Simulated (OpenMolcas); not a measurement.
**CH3Cl3Sn (methyltin trichloride) at FNO-MP2/def2-SVPD (RICD fitting, core potential, virtual fraction 0.4)**

What is the energy change on altering one bond length of CH3Cl3Sn (methyltin trichloride) at FNO-MP2/def2-SVPD (RICD fitting, core potential, virtual fraction 0.4)? 

Program for the calculation: OpenMolcas 26.06.

### 1 The structure to begin with

The species is CH3Cl3Sn (8 atoms), meant as a singlet with charge 0. SMILES: `[CH3][Sn]([Cl])([Cl])[Cl]`. Geometry: a GFN2-xTB relaxation, a rough one for these elements and not checked as a minimum.

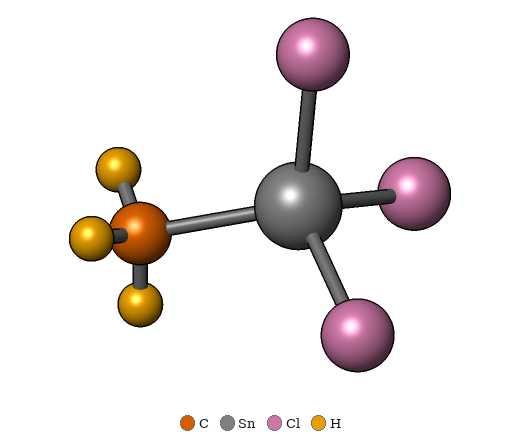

Viewed from a chosen angle; carbon orange, tin grey, chlorine pink, hydrogen amber.

### 2 The energy at FNO-MP2/def2-SVPD (RICD fitting, core potential, virtual fraction 0.4)

File job.inp:

```
&GATEWAY
BasLib=$CurrDir
Coord
8
angstrom
C       -0.927320      -0.282410       0.895650
Sn       0.631880       0.191100      -0.609250
Cl       2.527290      -1.136720      -0.374740
Cl      -0.119110      -0.114450      -2.790060
Cl       1.354450       2.398940      -0.471490
H       -1.211660      -1.317430       0.754370
H       -0.492730      -0.122760       1.874280
H       -1.762800       0.383740       0.721240
Basis=def2-SVPD
Group=NoSym
RICD
&SEWARD
&SCF
PrOrbitals=0
&MBPT2
FNOMP2=0.4
DoMP2
Frozen=20
```

The basis set def2-SVPD is read from a file made from the Basis Set Exchange's data (not shown).

Run with:

```sh
export MOLCAS_MEM=1860
pymolcas job.inp > job.log
```

Standard output (excerpt; [...] marks lines left out):

```text
--- Start Module: gateway ---
[...]
--- Stop Module: gateway /rc=_RC_ALL_IS_WELL_ ---
[...]
      Basis functions          157
[...]
--- Start Module: scf ---
[...]
       Convergence after  11 Iterations
[...]
::    Total SCF energy                              -1631.1666759034
[...]
      Total spin, S                                     0.0000000000
[...]
      Total electronic charge=   82.000000
      Total            charge=   -0.000000
[...]
      Dipole Moment (debye):
      Origin of the operator (angstrom)=    0.8035    0.2443   -0.7759
                   X= -2.6044E+00               Y= -8.0912E-01               Z=  2.5287E+00           Total=  3.7192E+00
      Quadrupole Moment (debye*angstrom):
[...]
--- Stop Module: scf /rc=_RC_ALL_IS_WELL_ ---
[...]
--- Start Module: mbpt2 ---
[...]
WARNING!
Default frozen orbitals as non valence orbitals is overwritten by user input.
Default values:  16
[...]
       Reference weight ( Cref**2 )         =        0.79875
::    Total MBPT2 energy                            -1631.8037463357
[...]
--- Stop Module: mbpt2 /rc=_RC_ALL_IS_WELL_ ---
[...]
```

Run time: 11 s. Hardware: 1 thread of Intel Xeon Platinum 8488C (Sapphire Rapids), shared host; peak memory 0.12 GiB.

### 3 The distorted shape

File job.input:

```
&GATEWAY
BASLIB = $CurrDir
COORD
8
angstrom
C       -1.649888      -2.490244       0.757890
Sn      -0.090688      -2.016734      -0.747010
Cl       1.804722      -3.344554      -0.512500
Cl      -0.841678      -2.322284      -2.927820
Cl       1.354450       2.398940      -0.471490
H       -1.934228      -3.525264       0.616610
H       -1.215298      -2.330594       1.736520
H       -2.485368      -1.824094       0.583480
BASIS = def2-SVPD
GROUP = NoSym
RICD
&SEWARD
&SCF
PRORBITALS = 0
&MBPT2
FNOMP2 = 0.4
DOMP2
FROZEN = 20
```

The basis set def2-SVPD is read from a file made from the Basis Set Exchange's data (not shown).

Run with:

```sh
export MOLCAS_MEM=1860
pymolcas job.input > job.log
```

Standard output (excerpt; [...] marks lines left out):

```text
--- Start Module: gateway ---
[...]
--- Stop Module: gateway /rc=_RC_ALL_IS_WELL_ ---
[...]
      Basis functions          157
[...]
--- Start Module: scf ---
[...]
       Convergence after  15 Iterations
[...]
::    Total SCF energy                              -1630.9905780588
[...]
      Total spin, S                                     0.0000000000
[...]
      Total electronic charge=   82.000000
      Total            charge=   -0.000000
[...]
      Dipole Moment (debye):
      Origin of the operator (angstrom)=    0.1863   -1.6416   -0.8936
                   X= -6.9615E+00               Y= -1.3714E+01               Z=  1.8629E+00           Total=  1.5492E+01
      Quadrupole Moment (debye*angstrom):
[...]
--- Stop Module: scf /rc=_RC_ALL_IS_WELL_ ---
[...]
--- Start Module: mbpt2 ---
[...]
WARNING!
Default frozen orbitals as non valence orbitals is overwritten by user input.
Default values:  16
[...]
       Reference weight ( Cref**2 )         =        0.77618
::    Total MBPT2 energy                            -1631.6336253717
[...]
--- Stop Module: mbpt2 /rc=_RC_ALL_IS_WELL_ ---
[...]
```

It took 14 s on 1 thread of Intel Xeon Platinum 8488C (Sapphire Rapids), shared host; peak memory 0.12 GiB.

### 4 Results

Level: FNO-MP2/def2-SVPD (RICD fitting, core potential, virtual fraction 0.4), 20 core orbitals frozen.

| quantity | value |
| --- | --- |
| first shape: total energy | -1631.80375 Eh |
| first shape: dipole moment (mean-field density) | 3.72 D |
| first shape: HOMO energy (Hartree–Fock orbitals) | -11.93 eV |
| first shape: LUMO energy (Hartree–Fock orbitals) | 0.91 eV |
| first shape: HOMO–LUMO gap (Hartree–Fock orbitals) | 12.84 eV |
| first shape: correlation energy (20 core orbitals frozen) | -637.1 mEh |
| distorted shape: total energy | -1631.63363 Eh |
| distorted shape: dipole moment (mean-field density) | 15.49 D |
| distorted shape: HOMO energy (Hartree–Fock orbitals) | -8.27 eV |
| distorted shape: LUMO energy (Hartree–Fock orbitals) | -3.71 eV |
| distorted shape: HOMO–LUMO gap (Hartree–Fock orbitals) | 4.56 eV |
| distorted shape: correlation energy (20 core orbitals frozen) | -643.0 mEh |
| energy change with the Sn2–Cl5 bond stretched from 2.327 to 4.654 Å | 4.629 eV |

What this shows: One bond (distorted shape) is far stretched, which a spin-restricted single reference describes badly; perturbation theory on it can break down and give far too much correlation. With the Sn2–Cl5 bond stretched from 2.327 to 4.654 Å the energy rises by 4.63 eV (107 kcal/mol). The first shape isn't relaxed at this level, so the change isn't measured from a minimum. A restricted reference can't describe the breaking bond well at this length.
